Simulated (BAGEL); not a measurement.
# CH4GeNO (SMILES [N]=C[O][GeH3]): ROHF/6-31G(d) (density fitting with qzvpp-jkfit, spherical functions)

What is the energy change on altering one bond length of CH4GeNO at ROHF/6-31G* (density fitting with qzvpp-jkfit, spherical functions)? 

The results are computed with BAGEL 1.2.2.

37 further runs of the same task are left out: 4 that didn't finish, 33 set aside as unsound or not needed.

## 1. The system as given

CH4GeNO: 8 atoms, total charge 0, spin state doublet. As SMILES, `[N]=C[O][GeH3]`. The shape comes from GFN2-xTB, which is rough for such elements, and wasn't checked as a minimum.

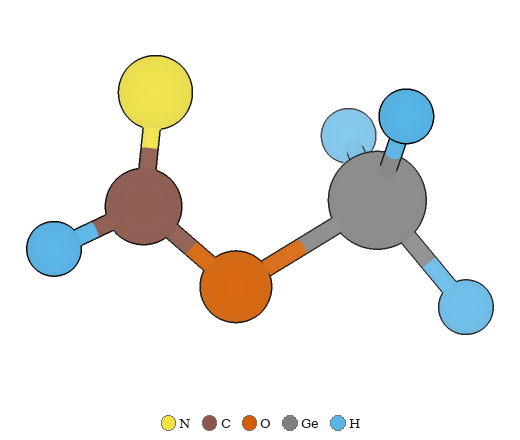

The structure, seen from a chosen angle (nitrogen yellow, carbon brown, oxygen orange, germanium grey, hydrogen blue).

## 2. The energy at ROHF/6-31G(d) (density fitting with qzvpp-jkfit, spherical functions)

File calc.json:

```json
{ "bagel": [

{
  "title": "molecule",
  "basis": "6-31gs.json",
  "df_basis": "qzvpp-jkfit",
  "angstrom": true,
  "geometry": [
    { "atom": "N", "xyz": [    1.104080,   -0.761750,    1.075290 ] },
    { "atom": "C", "xyz": [    1.346680,    0.265090,    0.432980 ] },
    { "atom": "O", "xyz": [    0.479070,    0.832670,   -0.388540 ] },
    { "atom": "Ge", "xyz": [   -1.071010,   -0.151400,   -0.386280 ] },
    { "atom": "H", "xyz": [    2.314440,    0.779300,    0.506490 ] },
    { "atom": "H", "xyz": [   -1.594160,   -0.108420,    1.010060 ] },
    { "atom": "H", "xyz": [   -0.707630,   -1.507670,   -0.889940 ] },
    { "atom": "H", "xyz": [   -1.871450,    0.652180,   -1.360070 ] }
  ]
},
{ "title": "rohf", "nopen": 1 },
{ "title": "print", "file": "orbitals.molden", "orbitals": true }

]}
```

The basis set 6-31G* is read from a file made from the Basis Set Exchange's data (not shown).

On the command line:

```sh
BAGEL_NUM_THREADS=1 BAGEL calc.json > calc.out
```

The log of the run:

```text
* using 1 threads per process

  ===============================================================
  ===============================================================

  *** Geometry ***

  { "atom" : "N", "xyz" : [      2.086409,     -1.439499,      2.032004 ] },
  { "atom" : "C", "xyz" : [      2.544856,      0.500947,      0.818214 ] },
  { "atom" : "O", "xyz" : [      0.905311,      1.573518,     -0.734234 ] },
  { "atom" : "Ge", "xyz" : [     -2.023916,     -0.286105,     -0.729963 ] },
  { "atom" : "H", "xyz" : [      4.373658,      1.472664,      0.957127 ] },
  { "atom" : "H", "xyz" : [     -3.012526,     -0.204884,      1.908737 ] },
  { "atom" : "H", "xyz" : [     -1.337227,     -2.849083,     -1.681743 ] },
  { "atom" : "H", "xyz" : [     -3.536528,      1.232442,     -2.570160 ] },

  Number of auxiliary basis functions:      567

  Since a DF basis is specified, we compute 2- and 3-index integrals:
    o Being stored without compression. Storage requirement is 0.031 GB

  Number of basis functions:       82
  Number of electrons      :       57

    * METHOD: MOLECULE                             0.36

  *** Open-shell HF ***

  === Nuclear Repulsion ===
   265.3240764658

      * DIIS with orbital gradients will be used.

  === ROHF iteration (6-31gs.json) ===
      0      -2244.28180825          0.03767709           0.19
      1      -2244.45283627          0.02307470           0.18
      2      -2244.50227423          0.01396625           0.18
      3      -2244.52558697          0.00174368           0.18
      4      -2244.52688676          0.00085031           0.18
      5      -2244.52735304          0.00047676           0.18
      6      -2244.52755406          0.00032339           0.19
      7      -2244.52767876          0.00021249           0.19
      8      -2244.52775433          0.00009648           0.19
      9      -2244.52777527          0.00004996           0.18
     10      -2244.52777847          0.00002419           0.18
     11      -2244.52777901          0.00000976           0.18
     12      -2244.52777897          0.00000442           0.18
     13      -2244.52777918          0.00000184           0.18
     14      -2244.52777923          0.00000060           0.19
     15      -2244.52777931          0.00000027           0.19
     16      -2244.52777934          0.00000014           0.19
     17      -2244.52777934          0.00000007           0.19
     18      -2244.52777934          0.00000004           0.19
     19      -2244.52777934          0.00000003           0.19
     20      -2244.52777934          0.00000002           0.18
     21      -2244.52777934          0.00000001           0.19
     22      -2244.52777934          0.00000001           0.19
    * SCF iteration converged.

    * S^2 (ROHF) is 0.7500

    * Permanent dipole moment:
           (    0.395468,    -0.225522,     0.345432) a.u.

    * METHOD: ROHF                                 4.52

    * METHOD: PRINT                                0.02

  ===============================================================
```

It took 5.1 s on 1 thread of Arm Neoverse V1, shared host; peak memory 0.14 GiB.

## 3. The distorted shape

File job.json:

```json
{ "bagel": [

{
  "title": "molecule",
  "basis": "6-31gs.json",
  "df_basis": "qzvpp-jkfit",
  "angstrom": true,
  "geometry": [
    { "atom": "N", "xyz": [       0.813714,      -0.916033,       1.053234 ] },
    { "atom": "C", "xyz": [       1.056314,       0.110807,       0.410924 ] },
    { "atom": "O", "xyz": [       0.188704,       0.678387,      -0.410596 ] },
    { "atom": "Ge", "xyz": [      -1.361376,      -0.305683,      -0.408336 ] },
    { "atom": "H", "xyz": [       2.314440,       0.779300,       0.506490 ] },
    { "atom": "H", "xyz": [      -1.884526,      -0.262703,       0.988004 ] },
    { "atom": "H", "xyz": [      -0.997996,      -1.661953,      -0.911996 ] },
    { "atom": "H", "xyz": [      -2.161816,       0.497897,      -1.382126 ] }
  ]
},

{
  "title": "rohf",
  "nopen": 1
},

{
  "title": "print",
  "file": "orbitals.molden",
  "orbitals": true
}

]}
```

The basis set 6-31G* is read from a file made from the Basis Set Exchange's data (not shown).

On the command line:

```sh
BAGEL_NUM_THREADS=1 BAGEL job.json > job.out
```

The log of the run:

```text
* using 1 threads per process

  ===============================================================
  ===============================================================

  *** Geometry ***

  { "atom" : "N", "xyz" : [      1.537697,     -1.731051,      1.990324 ] },
  { "atom" : "C", "xyz" : [      1.996144,      0.209395,      0.776534 ] },
  { "atom" : "O", "xyz" : [      0.356599,      1.281966,     -0.775914 ] },
  { "atom" : "Ge", "xyz" : [     -2.572628,     -0.577657,     -0.771643 ] },
  { "atom" : "H", "xyz" : [      4.373658,      1.472664,      0.957127 ] },
  { "atom" : "H", "xyz" : [     -3.561238,     -0.496437,      1.867057 ] },
  { "atom" : "H", "xyz" : [     -1.885939,     -3.140636,     -1.723423 ] },
  { "atom" : "H", "xyz" : [     -4.085240,      0.940889,     -2.611840 ] },

  Number of auxiliary basis functions:      567

  Since a DF basis is specified, we compute 2- and 3-index integrals:
    o Being stored without compression. Storage requirement is 0.031 GB

  Number of basis functions:       82
  Number of electrons      :       57

    * METHOD: MOLECULE                             0.37

  *** Open-shell HF ***

  === Nuclear Repulsion ===
   263.7840139351

      * DIIS with orbital gradients will be used.

  === ROHF iteration (6-31gs.json) ===
      0      -2244.20465660          0.03952503           0.19
      1      -2244.37740823          0.02677005           0.19
      2      -2244.44012223          0.01704923           0.19
      3      -2244.47611196          0.00224970           0.19
      4      -2244.47925716          0.00116442           0.19
      5      -2244.48039643          0.00060860           0.19
      6      -2244.48084719          0.00039696           0.19
      7      -2244.48103178          0.00027267           0.19
      8      -2244.48112984          0.00015965           0.19
      9      -2244.48117424          0.00006919           0.19
     10      -2244.48118906          0.00002982           0.19
     11      -2244.48119070          0.00001186           0.20
     12      -2244.48119109          0.00000631           0.18
     13      -2244.48119160          0.00000251           0.19
     14      -2244.48119167          0.00000111           0.18
     15      -2244.48119180          0.00000043           0.19
     16      -2244.48119183          0.00000025           0.19
     17      -2244.48119184          0.00000010           0.19
     18      -2244.48119186          0.00000006           0.19
     19      -2244.48119186          0.00000004           0.19
     20      -2244.48119186          0.00000003           0.19
     21      -2244.48119186          0.00000002           0.19
     22      -2244.48119186          0.00000001           0.19
     23      -2244.48119186          0.00000001           0.19
    * SCF iteration converged.

    * S^2 (ROHF) is 0.7500

    * Permanent dipole moment:
           (    0.495075,    -0.191261,     0.366635) a.u.

    * METHOD: ROHF                                 4.85

    * METHOD: PRINT                                0.02

  ===============================================================
```

Wall time 5.4 s (1 thread of Arm Neoverse V1, shared host); peak memory 0.14 GiB.

## 4. Results

Level: ROHF/6-31G* (density fitting with qzvpp-jkfit, spherical functions).

| quantity | value |
| --- | --- |
| first shape: total energy | -2244.52778 Eh |
| first shape: dipole moment | 1.45 D |
| first shape: ⟨S²⟩ | 0.750 |
| distorted shape: total energy | -2244.48119 Eh |
| distorted shape: dipole moment | 1.64 D |
| distorted shape: ⟨S²⟩ | 0.750 |
| energy change with the C2–H5 bond stretched from 1.098 to 1.428 Å | 1.268 eV |

**Reading.** With the C2–H5 bond stretched from 1.098 to 1.428 Å the energy rises by 1.27 eV (122 kJ/mol). The first shape isn't relaxed at this level, so the change isn't measured from a minimum.
